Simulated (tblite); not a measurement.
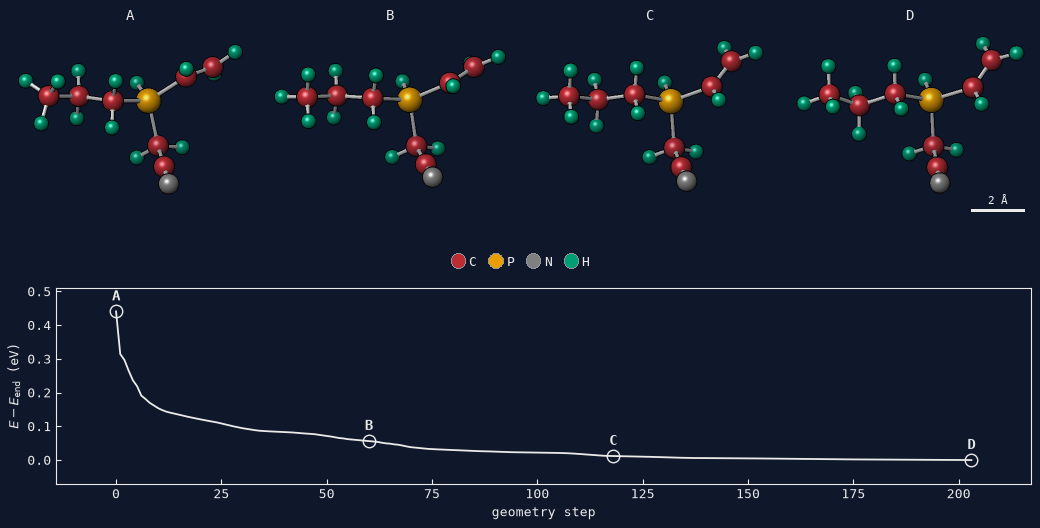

Frames of a relaxation of C7H13NP (charge +1), marked on the history of the run. A ball-and-stick model, seen at a tilt.

The calculation used GFN2-xTB geometry optimisation, gas phase (tblite). 

What happens along the run?

Answer. Over 203 geometry steps the energy falls by 0.441 eV. An H atom moves most after the best rigid fit: 1.46 Å. By element the largest moves are H 1.46 Å, C 0.49 Å, N 0.37 Å, P 0.15 Å. Among the contacts that change: C–H 1.111 → 1.078 Å, C–H 1.123 → 1.097 Å, C–P 1.804 → 1.830 Å, H–P 1.403 → 1.382 Å. Bond angles that change, for instance: P–C–H 114.0° → 107.3°, H–C–H 103.7° → 109.4°, P–C–C 106.9° → 112.4°. Among other motions, groups turn about C–P by about 55°, C–P by about 40°, C–C by about 25°. From step 0 to 60: an H atom moves most (0.71 Å), energy −0.384 eV. From step 60 to 118: an H atom moves most (0.70 Å), energy −0.045 eV. From step 118 to 203: an H atom moves most (0.52 Å), energy −0.012 eV.

```json
{"step": "0", "E − E(0), eV": "0.0000"}
{"step": "1", "E − E(0), eV": "-0.1264"}
{"step": "2", "E − E(0), eV": "-0.1441"}
{"step": "3", "E − E(0), eV": "-0.1759"}
{"step": "4", "E − E(0), eV": "-0.2043"}
{"step": "5", "E − E(0), eV": "-0.2218"}
{"step": "6", "E − E(0), eV": "-0.2496"}
{"step": "7", "E − E(0), eV": "-0.2597"}
{"step": "8", "E − E(0), eV": "-0.2710"}
{"step": "9", "E − E(0), eV": "-0.2790"}
{"step": "10", "E − E(0), eV": "-0.2869"}
{"step": "20", "E − E(0), eV": "-0.3199"}
{"step": "30", "E − E(0), eV": "-0.3462"}
{"step": "40", "E − E(0), eV": "-0.3578"}
{"step": "51", "E − E(0), eV": "-0.3709"}
{"step": "61", "E − E(0), eV": "-0.3851"}
{"step": "71", "E − E(0), eV": "-0.4040"}
{"step": "81", "E − E(0), eV": "-0.4114"}
{"step": "91", "E − E(0), eV": "-0.4163"}
{"step": "101", "E − E(0), eV": "-0.4187"}
{"step": "112", "E − E(0), eV": "-0.4246"}
{"step": "122", "E − E(0), eV": "-0.4299"}
{"step": "132", "E − E(0), eV": "-0.4334"}
{"step": "142", "E − E(0), eV": "-0.4350"}
{"step": "152", "E − E(0), eV": "-0.4358"}
{"step": "162", "E − E(0), eV": "-0.4374"}
{"step": "173", "E − E(0), eV": "-0.4387"}
{"step": "183", "E − E(0), eV": "-0.4393"}
{"step": "193", "E − E(0), eV": "-0.4398"}
{"step": "203", "E − E(0), eV": "-0.4407"}
```
